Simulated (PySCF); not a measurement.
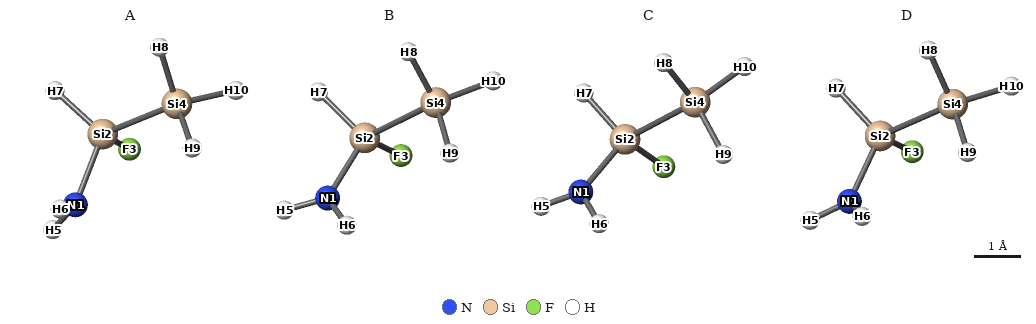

4 geometries from one relaxation of Si₂NH₆F, in shuffled order. The picture is a ball-and-stick view, seen from a free direction.

The start comes from GFN2-xTB. Its atoms were then displaced at random by about 0.01 Å.

Theory: PBE0-D3(BJ)/def2-SVP geometry optimisation, gas phase in PySCF 2.14.0, density-fitted response routines. 

> Put them in the order of the run, from the start to the converged end.

A, D, B, C. They are steps 0, 5, 8, 20, at +9.68 kcal/mol, +2.65 kcal/mol, +0.81 kcal/mol relative to the last. After 20 geometry steps the energy has fallen by 9.68 kcal/mol. The atom that moves furthest after the best rigid fit is H5 (0.92 Å). Largest moves by element: H 0.92 Å, F 0.53 Å, N 0.42 Å, Si 0.20 Å. Among the contacts that change: Si2–Si4 2.256 → 2.339 Å, N1–Si2 1.752 → 1.713 Å, N1–H6 0.980 → 1.013 Å, N1–H5 0.987 → 1.014 Å. Bond angles that change, for instance: N1–Si2–F3 102.2° → 113.9°, N1–Si2–H7 114.2° → 107.6°, F3–Si2–H7 99.7° → 105.4°. Among other motions, groups turn about Si2–Si4 by about 35°.

The PBE0-D3(BJ)/def2-SVP geometry optimisation behind this (10 atoms in its input) took 45 s (wall time) on one thread of Arm Neoverse V2, with a peak memory of 0.39 GiB. The host was shared, so the time is rough.
